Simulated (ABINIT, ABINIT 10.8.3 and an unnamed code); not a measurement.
# AlGaP2 (zincblende [001] superlattice) (P-4m2): one GW calculation in two programs

Wanted: a cross-check of GW on AlGaP2 (zincblende [001] superlattice) (P-4m2) between programs and kinds of potentials.

Method: LDA and many-body steps on it, plane waves, in ABINIT 10.8.3 and the unnamed code.

The structure was built from a prototype and need not be the compound's stable phase.

## Step 1: Set-up

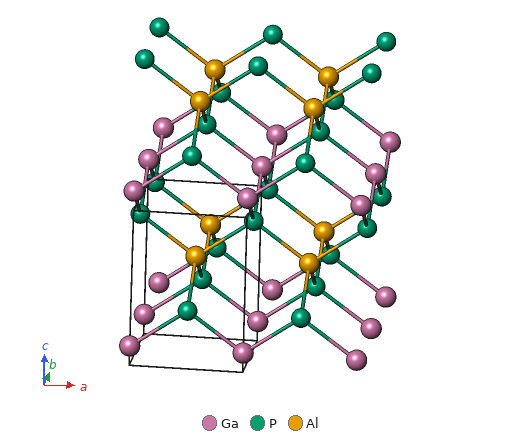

The starting structure, seen slightly off an axis (gallium pink, phosphorus teal, aluminium orange). 2×2×2 cells are drawn. Some periodic images of atoms are drawn too.

Coordinates:

```cif
data_structure
_symmetry_space_group_name_H-M 'P 1'
_symmetry_Int_Tables_number 1
_cell_length_a 3.8318
_cell_length_b 3.8318
_cell_length_c 5.4048
_cell_angle_alpha 90.000
_cell_angle_beta 90.000
_cell_angle_gamma 90.000
_cell_volume 79.36
loop_
_atom_site_label
_atom_site_type_symbol
_atom_site_fract_x
_atom_site_fract_y
_atom_site_fract_z
_atom_site_occupancy
Ga1 Ga 0.00000 0.00000 0.12500 1
P2 P 0.50000 0.00000 0.37424 1
Al3 Al 0.50000 0.50000 0.62500 1
P4 P 0.00000 0.50000 0.87574 1
```

The structure was relaxed with LDA. The structure type comes from a generator and need not be one that this composition takes. The runs that relaxed it are not among those shown.

## Step 2: Empty states on the mesh, 4×4×4 mesh, 317 bands

This step: ABINIT 10.8.3; DFT, LDA, plane waves, norm-conserving pseudopotentials.

The sums over transitions need many empty states on a uniform mesh; this step solves for them.

File run.abi:

```
acell 3*1.0 Angstrom
rprim 
  3.831797478269 -0.000000000000 -0.000000000000
  -0.000000000000 3.831797478269 0.000000000000
  -0.000000000000 0.000000000000 5.404841216857
ntypat 3
znucl 31 15 13
natom 4
typat 1 2 3 2
xred 
  -0.000000000000 -0.000000000000 0.125000000000
  0.500000000000 -0.000000000000 0.374237784154
  0.500000000000 0.500000000000 0.625000000000
  -0.000000000000 0.500000000000 0.875739439871
pp_dirpath "pseudos"
pseudos "Ga.upf, P.upf, Al.upf"
ecut 45
ngkpt 4 4 4
nshiftk 1
shiftk 0 0 0
kptopt 1
chksymbreak 0
iscf -2
irdden 1
istwfk *1
nband 317
nbdbuf 28
tolwfr 1e-09
nstep 60
prtvol 0
indata_prefix "in"
outdata_prefix "out"
tmpdata_prefix "tmp"
```

Command:

```bash
$ OMP_NUM_THREADS=1 mpirun -n 4 abinit run.abi > log
```

Numbers of over 12 decimals in the logs are rounded to 6 here.

What it wrote:

```text
.Version 10.8.3 of ABINIT. v10.8.2 released Aug 2026.

 Symmetries : space group Pm m 2 (# 25); Bravais oP (primitive ortho.)
[... echo of the input left out ...]
== DATASET  1 ==================================================================
-   mpi_nproc: 4, omp_nthreads: 1 (-1 if OMP is not activated)

--- !DatasetInfo
iteration_state: {dtset: 1, }
dimensions: {natom: 4, nkpt: 27, mband: 317, nsppol: 1, nspinor: 1, nspden: 1, mpw: 7774, }
cutoff_energies: {ecut:  45.0, pawecutdg:  -1.0, }
[...]
4.72649    4.73636    4.73637    4.75309    4.75452    4.75453    4.75492    4.76149
   4.79955    4.81369    4.81370    4.81571    4.82716    4.83215    4.84694    4.86818
   4.87143    4.87371    4.87461    4.87701    4.88369
 prteigrs : prtvol=0 or 1, do not print more k-points.

== END DATASET(S) ==============================================================
================================================================================

 -outvars: echo values of variables after computation  --------
            nband         317
             nkpt          27
          spgroup          25
 [... the other variables as echoed above ...]

 Calculation completed.
```

It took 18 min on 4 MPI ranks of Arm Neoverse V1, shared host; peak memory 1.4 GiB; 73 min of CPU time.

This step gave:

```
gap                                                           : 1.439 eV
k of the valence top                                          : 0, 0, 0
k of the conduction bottom                                    : 0.5, 0.5, 0
least direct gap                                              : 1.495 eV
k points computed                                             : 27
lowest point of the top converged band, above the valence top : 119.0694 eV
```

On this mesh the gap is 1.439 eV.

The density comes from a self-consistent run that is not shown.

## Step 3: Screening, 4×4×4 mesh, 128 bands, screening to 176.9 eV

The RPA dielectric matrix is built and inverted for each q.

This step: RPA screening on LDA, plane waves, norm-conserving pseudopotentials.

run.abi: that of step 2 with these lines changed.

```diff
@@ -22,10 +22,11 @@
 chksymbreak 0
-iscf -2
-irdden 1
 istwfk *1
-nband 317
-nbdbuf 28
-tolwfr 1e-09
-nstep 60
-prtvol 0
+occopt 1
+irdwfk 1
+optdriver 3
+nband 128
+ecuteps 6.5
+inclvkb 2
+awtr 1
+symchi 1
 indata_prefix "in"
```

What it wrote:

```text
.Version 10.8.3 of ABINIT. v10.8.2 released Aug 2026.

 Symmetries : space group Pm m 2 (# 25); Bravais oP (primitive ortho.)
[... echo of the input left out ...]
== DATASET  1 ==================================================================
-   mpi_nproc: 4, omp_nthreads: 1 (-1 if OMP is not activated)

--- !DatasetInfo
iteration_state: {dtset: 1, }
dimensions: {natom: 4, nkpt: 27, mband: 128, nsppol: 1, nspinor: 1, nspden: 1, mpw: 7774, }
cutoff_energies: {ecut:  45.0, pawecutdg:  -1.0, }
electrons: {nelect:   3.40000000E+01, charge:   0.00000000E+00, occopt:   1.00000000E+00, tsmear:   1.00000000E-02, }

 SCREENING: Calculation of the susceptibility and dielectric matrices

 Based on a program developped by R.W. Godby, V. Olevano, G. Onida, and L. Reining.
 Incorporated in ABINIT by V. Olevano, G.-M. Rignanese, and M. Torrent.
.Using double precision arithmetic ; gwpc =  8

[... cell and pseudopotentials left out ...]
--------------------------------------------------------------------------------

 ==== K-mesh for the wavefunctions ====
 Number of points in the irreducible wedge :    27
[... list of points left out ...]
 Together with  4 symmetry operations and time-reversal symmetry
 yields    64 points in the full Brillouin Zone.

 ==== Q-mesh for the screening function ====
 Number of points in the irreducible wedge :    27
[... list of points left out ...]
 Together with  4 symmetry operations and time-reversal symmetry
 yields    64 points in the full Brillouin Zone.

 setmesh: FFT mesh size selected  =    32x   32x   45
          total number of points  =        46080

 vcoul_init : cutoff-mode = AUXILIARY_FUNCTION
 q-points for optical limit:   1
     1)      0.000010    0.000020    0.000030

- screening: taking advantage of time-reversal symmetry
- Maximum band index for partially occupied states nbvw = 17
- Remaining bands to be divided among processors   nbcw = 111
- Number of bands treated by each node ~27

 Number of electrons calculated from density =   34.0000; Expected =   34.0000
 average of density, n =  0.063488
 r_s =    1.5550
 omega_plasma =   24.3054 [eV]

 calculating chi0 at frequencies [eV] :
  1    0.000000E+00    0.000000E+00
  2    0.000000E+00    2.430540E+01

--------------------------------------------------------------------------------
  q-point number  1        q = ( 0.000000, 0.000000, 0.000000) [r.l.u.]
--------------------------------------------------------------------------------
[... chi0 elements left out ...]
 For q-point:  0.000010 0.000020 0.000030
  dielectric constant =  11.0612
  dielectric constant without local fields =  12.3883

  Average fulfillment of the sum rule on Im[epsilon] for q-point    1 :     48.35  [%]
[... wings left out ...]
  q-point number  2        q = ( 0.250000, 0.000000, 0.000000) [r.l.u.]
--------------------------------------------------------------------------------
[... chi0 elements left out ...]
  Average fulfillment of the sum rule on Im[epsilon] for q-point    2 :     52.91  [%]

 [... 25 further q-points ...]
```

Elapsed: 13 min, on 4 MPI ranks; peak memory 4.4 GiB.

This step gave:

| Item | Value |
| --- | --- |
| ε∞ with local fields, on this mesh, along the program's q direction | 11.06 |
| the same without local fields | 12.39 |
| plasma frequency | 24.31 eV |
| plane waves in the screening matrix | 403 |

Local fields lower ε∞ by 11 %. On a Γ-centred mesh this coarse the value itself is usually too large, while a short band sum pulls it down.

## Step 4: ABINIT, norm-conserving, Godby-Needs plasmon pole

The self-energy is evaluated for the states that the input lists, and the levels follow from it, in one-shot runs by the linearised quasiparticle equation.

This step: G0W0 on LDA, plane waves, norm-conserving pseudopotentials.

run.abi: that of step 3 with these lines changed.

```diff
@@ -25,8 +25,17 @@
 irdwfk 1
-optdriver 3
+optdriver 4
 nband 128
+gwcalctyp 0
+ecutsigx 45
+symsigma 1
+nkptgw 2
+kptgw 
+  0.0000000000 0.0000000000 0.0000000000
+  0.5000000000 0.5000000000 0.0000000000
+bdgw 
+  16 19
+  15 19
 ecuteps 6.5
-inclvkb 2
-awtr 1
-symchi 1
+irdscr 1
+ppmodel 1
 indata_prefix "in"
```

What it wrote:

```text
.Version 10.8.3 of ABINIT. v10.8.2 released Aug 2026.

 Symmetries : space group Pm m 2 (# 25); Bravais oP (primitive ortho.)
[... echo of the input left out ...]
== DATASET  1 ==================================================================
-   mpi_nproc: 4, omp_nthreads: 1 (-1 if OMP is not activated)

--- !DatasetInfo
iteration_state: {dtset: 1, }
dimensions: {natom: 4, nkpt: 27, mband: 128, nsppol: 1, nspinor: 1, nspden: 1, mpw: 7774, }
cutoff_energies: {ecut:  45.0, pawecutdg:  -1.0, }
electrons: {nelect:   3.40000000E+01, charge:   0.00000000E+00, occopt:   1.00000000E+00, tsmear:   1.00000000E-02, }

 SIGMA: Calculation of the GW corrections

 Based on a program developped by R.W. Godby, V. Olevano, G. Onida, and L. Reining.
 Incorporated in ABINIT by V. Olevano, G.-M. Rignanese, and M. Torrent.
.Using double precision arithmetic ; gwpc =  8

[... cell and pseudopotentials left out ...]
--------------------------------------------------------------------------------

 ==== K-mesh for the wavefunctions ====
 Number of points in the irreducible wedge :    27
[... list of points left out ...]
 Together with  4 symmetry operations and time-reversal symmetry
 yields    64 points in the full Brillouin Zone.

 ==== Q-mesh for screening function ====
 Number of points in the irreducible wedge :    27
[... list of points left out ...]
 Together with  4 symmetry operations and time-reversal symmetry
 yields    64 points in the full Brillouin Zone.

 vcoul_init : cutoff-mode = AUXILIARY_FUNCTION
 q-points for optical limit:   1
     1)      0.000010    0.000020    0.000030
 setmesh: FFT mesh size selected  =    45x   45x   64
          total number of points  =       129600

 Number of electrons calculated from density =   34.0000; Expected =   34.0000
 average of density, n =  0.063488
 r_s =    1.5550
 omega_plasma =   24.3054 [eV]

 === KS Band Gaps ===
  >>>> For spin  1
   Minimum direct gap =   1.4953 [eV], located at k-point      :   0.0000  0.0000  0.0000
   Fundamental gap    =   1.4395 [eV], Top of valence bands at :   0.0000  0.0000  0.0000
                                       Bottom of conduction at :   0.5000  0.5000  0.0000
 SIGMA fundamental parameters:
 PLASMON POLE MODEL  1
 number of plane-waves for SigmaX                 7731
 number of plane-waves for SigmaC and W            403
 number of plane-waves for wavefunctions          7731
 number of bands                                   128
 number of independent spin polarizations            1
 number of spinorial components                      1
 number of k-points in IBZ                          27
 number of q-points in IBZ                          27
 number of symmetry operations                       4
 number of k-points in BZ                           64
 number of q-points in BZ                           64
 number of frequencies for dSigma/dE                 9
 frequency step for dSigma/dE [eV]                0.25
 number of omega for Sigma on real axis              0
 max omega for Sigma on real axis  [eV]           0.00
 zcut for avoiding poles [eV]                     0.10

 EPSILON^-1 parameters (SCR file):
 dimension of the eps^-1 matrix on file            403
 dimension of the eps^-1 matrix used               403
 number of plane-waves for wavefunctions          7731
 number of bands                                   128
 number of q-points in IBZ                          27
 number of frequencies                               2
 number of real frequencies                          1
 number of imag frequencies                          1

 matrix elements of self-energy operator (all in [eV])

 Perturbative Calculation

--- !SelfEnergy_ee
iteration_state: {dtset: 1, }
kpoint     : [   0.000,    0.000,    0.000, ]
spin       : 1
KS_gap     :    1.495
QP_gap     :    2.316
Delta_QP_KS:    0.821
data: !SigmaeeData |
     Band     E0 <VxcDFT>   SigX SigC(E0)      Z dSigC/dE  Sig(E)    E-E0       E
       16   4.796 -12.580 -14.635   1.332   0.774  -0.292 -13.140  -0.559   4.236
       17   4.796 -12.580 -14.635   1.332   0.774  -0.292 -13.140  -0.560   4.237
       18   6.291  -9.593  -5.643  -3.622   0.798  -0.253  -9.331   0.261   6.553
       19   6.525 -11.318  -6.997  -3.635   0.793  -0.261 -10.774   0.544   7.069

--- !SelfEnergy_ee
iteration_state: {dtset: 1, }
kpoint     : [   0.500,    0.500,    0.000, ]
spin       : 1
KS_gap     :    3.850
QP_gap     :    4.856
Delta_QP_KS:    1.006
data: !SigmaeeData |
     Band     E0 <VxcDFT>   SigX SigC(E0)      Z dSigC/dE  Sig(E)    E-E0       E
       15   2.327 -11.480 -14.308   2.048   0.764  -0.309 -12.076  -0.596   1.731
       16   2.327 -11.480 -14.308   2.048   0.764  -0.309 -12.076  -0.596   1.731
       17   2.386 -10.990 -14.055   2.101   0.762  -0.312 -11.725  -0.735   1.650
       18   6.236  -9.313  -5.401  -3.574   0.801  -0.248  -9.042   0.271   6.506
       19   6.236  -9.313  -5.401  -3.574   0.801  -0.248  -9.042   0.271   6.506

== END DATASET(S) ==============================================================
================================================================================

 -outvars: echo values of variables after computation  --------
           etotal      0.0000000000E+00
            nband         128
             nkpt          27
          spgroup          25
 [... the other variables as echoed above ...]

 Calculation completed.
```

Wall time 70 s (4 MPI ranks); peak memory 4.2 GiB.

Numbers from this step:

| Item | Value |
| --- | --- |
| G0W0 gap on the points computed | 2.269 eV |
| starting gap on the mesh | 1.439 eV |
| k of the valence top | 0, 0, 0 |
| k of the conduction bottom | 0.5, 0.5, 0 |
| Z at the valence top | 0.774 |
| Z at the conduction bottom | 0.801 |
| least direct G0W0 gap on the computed points | 2.316 eV |

The gap on the mesh goes from 1.44 eV to 2.27 eV, a correction of +0.83 eV.

(Part 1 of 2 ends here.)

[Paths, hosts, dates, memory and timing lines, banners, echoed tables and standing remarks are left out of the program output.]

[Logs are printed without paths, hosts, clocks, repeated set-up lines and the standing remarks that a program may print on its own settings, such as how far it seeks lower states.]

[Runs of the session that timed out or met a known fault of the program may be left out.]

[Hosts, paths, dates, database ids (printed as entryN), source tags and the programs' standing remarks are cut or masked in the printed files.]

[G0W0 gaps are taken among the corrected bands and points alone; a level outside them can change the order at an edge.]

[Where the unnamed code stands beside ABINIT at settings called matched, ABINIT's density can come from a denser mesh and the files from another edition; pairs whose starting gaps differed by over 0.03 eV were left out, so agreement reads better than it is.]
